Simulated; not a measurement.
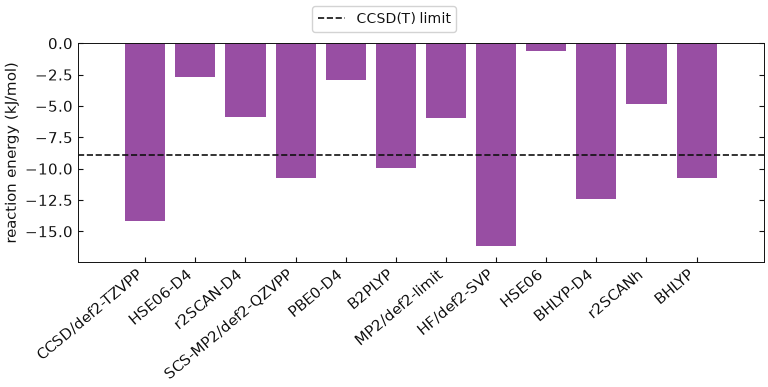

Electronic reaction energy of GeSiH₅SCl (Cl[SiH2][S][GeH3]) + CH₇NSi (CN[SiH3]) → CH₈ClNSi₂ (CN([SiH3])[SiH2]Cl) + GeH₄S ([SH][GeH3]) (SMILES in brackets) at several levels (functionals in def2-TZVPP unless a basis is named), isolated molecules at PBE0-D4 triple-zeta geometries, minima by their frequencies, no zero-point or thermal terms. The line is frozen-core CCSD(T) at the basis limit (MP2 extrapolated from triple and quadruple zeta, plus CCSD(T) less MP2 in a smaller set). B2PLYP holds a correlation term that converges slowly with the basis, so part of the distance to the limit is basis error. No dispersion term is added to B2PLYP, HSE06, r2SCANh and BHLYP. The distance of CCSD/def2-TZVPP, SCS-MP2/def2-QZVPP and HF/def2-SVP to the limit includes basis error. The limit lies 4.7 kJ/mol from CCSD(T)/def2-TZVPP, so the line itself is uncertain by a part of that.

Question: What do zero-point energy and temperature add?

Answer: Zero-point change −6.1 kJ/mol; at 298.15 K and 1 bar the CCSD(T) limit plus thermal terms gives an enthalpy of reaction of −15.4 and a free energy of −11.5 kJ/mol (harmonic PBE0-D4 modes, ideal gas).

Question: Give the values.

Answer:
```tsv
level	kJ/mol	less CCSD(T) limit
CCSD/def2-TZVPP	−14.2	−5.3
HSE06-D4	−2.7	6.2
r2SCAN-D4	−5.8	3.0
SCS-MP2/def2-QZVPP	−10.8	−1.9
PBE0-D4	−2.9	5.9
B2PLYP	−10.0	−1.1
MP2/def2-limit	−6.0	2.9
HF/def2-SVP	−16.2	−7.3
HSE06	−0.6	8.3
BHLYP-D4	−12.4	−3.5
r2SCANh	−4.9	4.0
BHLYP	−10.7	−1.8
CCSD(T) limit	−8.9	0.0
```

Note: no scalar relativity up to krypton; outer-core shells are correlated without core-valence functions, which makes the correlated values less sure; one conformer of each flexible molecule.
